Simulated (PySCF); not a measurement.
## Electronic structure of Ge$_{4}$H$_{10}$N$_{6}$ ((HGe)4NH6 adamantane) in real space

```csv
atom,x (Å),y (Å),z (Å)
Ge,-1.1535,-1.0648,1.0268
H,-2.0478,-2.0045,1.8509
N,0.5370,-1.8142,0.8055
Ge,1.6739,-0.8073,-0.2463
H,3.0333,-1.4970,-0.4408
N,1.8440,0.8509,0.5500
Ge,0.2350,1.7062,0.8585
H,0.4321,3.0272,1.6167
N,-0.9056,0.5830,1.8063
N,-0.5482,1.9061,-0.7930
Ge,-0.8209,0.3314,-1.7203
H,-1.4613,0.5772,-3.0945
N,-1.8872,-0.7139,-0.6363
N,0.8263,-0.4910,-1.8599
H,0.5140,-2.7975,0.5367
H,2.4417,0.8456,1.3754
H,-0.6624,0.4953,2.7927
H,-1.4068,2.4516,-0.7167
H,-2.2204,-1.5613,-1.0944
H,1.4391,-0.0088,-2.5180
```

Geometry: PBE0-D3(BJ)/def2-SVP.

The calculation used B3LYP/def2-SVPD, SCF density, gas phase (PySCF 2.14.0).

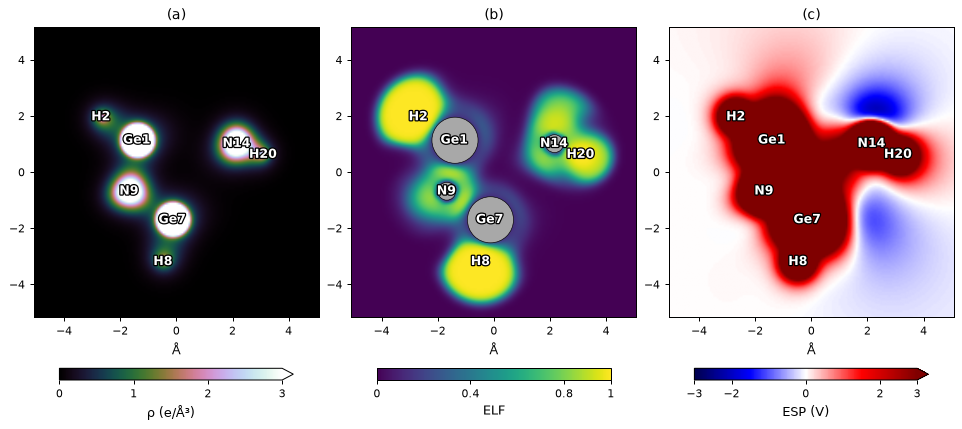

Figure 1. (a) total electron density; (b) ELF; (c) molecular electrostatic potential on the plane of atoms H2, Ge1 and N9. Grey discs cover the atomic cores in the ELF map.

### What does the map show?

The section cuts through Ge, H and N sites.
Ge–N (1.84 Å): ρ at the midpoint is about 0.97 e/Å³; the ELF peaks at about 0.85 in the valence shell of N, 0.6 Å from its nucleus, and is about 0.50 at the midpoint.
N–H (1.02 Å): ρ is about 2.7 e/Å³ halfway; the ELF climbs to about 1 towards the hydrogen, as it does in any bond to H; a covalent bond by its length.
Ge–H (1.54 Å): the density is about 1.1 e/Å³ at the midpoint; the ELF climbs to about 1 towards the hydrogen.
The ELF also peaks beside N14, away from the bonds: lone-pair regions.
In this plane, outside the dense part of the molecule, the potential is most negative (−2.0 V) near N14.

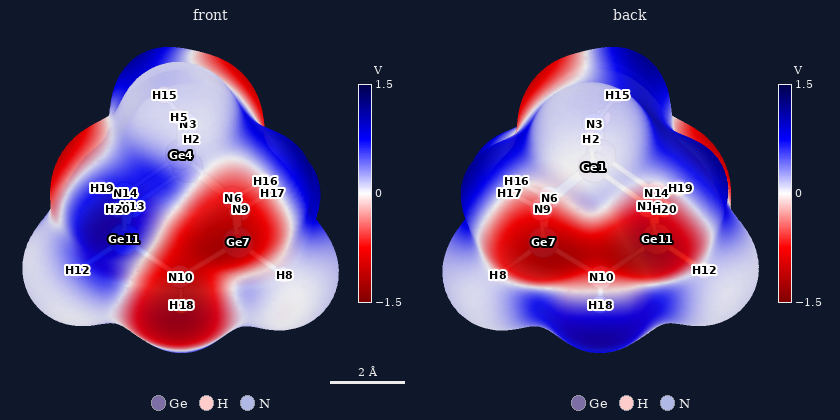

Figure 2. The electrostatic potential painted on the density surface at 0.001 e/bohr³, seen from the front and from behind; the colour scale runs from red (negative) to blue (positive).

### Which sites attract a positive test charge, and which a negative one?

A positive charge is drawn to the negative regions and a negative charge to the positive ones. The most negative region (about −1.2 V, or −28 kcal/mol for a unit charge) lies over N6, N9, N10 and N13, the most positive (about +1.2 V, or +28 kcal/mol for a unit charge) over H15, H16, H17 and H19.

### What dipole moment does the calculation give?

Its dipole moment is 1.11 D.

Run time: the TDDFT B3LYP/def2-SVPD run behind this (20 atoms in its input) took 90 s of wall time on 2 threads of AMD EPYC 9R45, with a peak memory of 2.7 GiB. The host was shared, so the time is rough.
